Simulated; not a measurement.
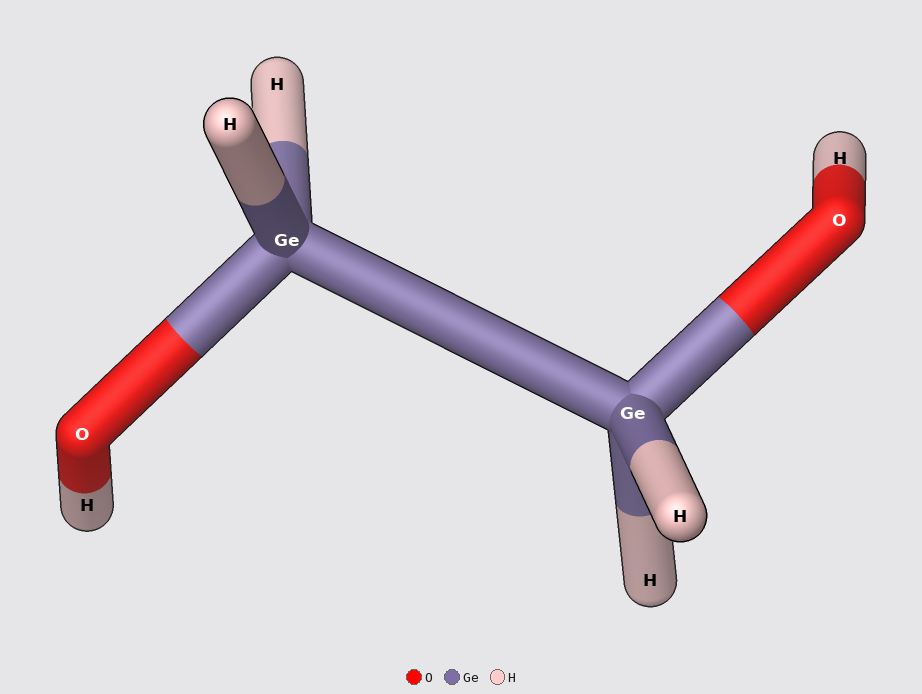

The structure as it stands in the input.

The calculation was set up as follows.

```yaml
crystal:
  periodic: [false, false, false]
  atoms:
    - {symbol: O, position_ang: [-0.309256, 2.454965, -0.006439]}
    - {symbol: Ge, position_ang: [0.600728, 0.984126, 0.456680]}
    - {symbol: Ge, position_ang: [-0.721451, -1.006356, -0.054168]}
    - {symbol: O, position_ang: [0.308544, -2.466661, 0.057762]}
    - {symbol: H, position_ang: [-0.425020, 2.532119, -0.955905]}
    - {symbol: H, position_ang: [0.860048, 1.168481, 1.957793]}
    - {symbol: H, position_ang: [1.943459, 0.946350, -0.311292]}
    - {symbol: H, position_ang: [-1.840548, -1.265747, 0.963144]}
    - {symbol: H, position_ang: [-1.315383, -0.903235, -1.479215]}
    - {symbol: H, position_ang: [0.981881, -2.495141, -0.625359]}
basis:
  gaussian: {orbitals: "6-31G*"}
hamiltonian: {xc: {name: BLYP}}
md: {timestep: 2 fs, n_steps: 50, ensemble: nve, temperature: 500, initial_velocities: maxwell_boltzmann, seed: 659}
```

It was started with:

```sh
dft run in.yaml --threads 4 --pin off --events-out ev --progress --plain --max-ram 10444MiB
```

Result (its end):

```
mean field -117215.16335062 eV, -4307.5778018441 hartree, gradient 1.2e-5 eV, S^2 0.000000; 1 other end points of the search recorded, 0 dependent functions left out
the calculation of the forces begins
reference -117215.16372802 eV, -4307.5778157132 hartree; 43, 43 occupied and 69, 69 virtual orbitals, 1268 factors
md step    50: t =   100.00 fs  T =   324.3 K  F+E_penalty+E_count = -117215.16335062 eV  E_kin = 0.335376 eV  conserved = -117214.82797438 eV  (29 SCF iters)
Total energy: -117215.16372802 eV, -4307.5778157132 hartree
Atom 0 at    -0.319286     2.560563     0.053793 Å, force     3.248513     0.507992    -1.100043 eV/Å
Atom 1 at     0.636787     1.081377     0.457004 Å, force    -0.823295    -1.314207    -0.767047 eV/Å
Atom 2 at    -0.711948    -1.092063    -0.105072 Å, force     0.243346     1.915636    -1.328935 eV/Å
Atom 3 at     0.155174    -2.618708     0.191656 Å, force    -0.079525    -0.815085     0.960521 eV/Å
Atom 4 at    -1.199371     2.578062     0.312173 Å, force    -3.315581    -0.155301     1.176111 eV/Å
Atom 5 at     1.237350     1.012095     1.843191 Å, force     0.152264     0.192431     0.989050 eV/Å
Atom 6 at     1.810628     1.192314    -0.504126 Å, force     0.483930     0.100608    -0.443387 eV/Å
Atom 7 at    -2.014211    -1.095802     0.665186 Å, force    -0.634157    -0.247322     0.526820 eV/Å
Atom 8 at    -1.100683    -1.032660    -1.679322 Å, force     0.151797    -0.019562     0.592364 eV/Å
Atom 9 at     0.781359    -2.765709    -0.524595 Å, force     0.572709    -0.165190    -0.605454 eV/Å
Dipole moment:    -0.068648    -0.057339    -0.032342 e Å
```

The run converged.

Run time: the calculation behind this (10 atoms in its input) took 49 s on 4 threads of AMD EPYC 7B13. The host was shared with other jobs. The program was a development build.
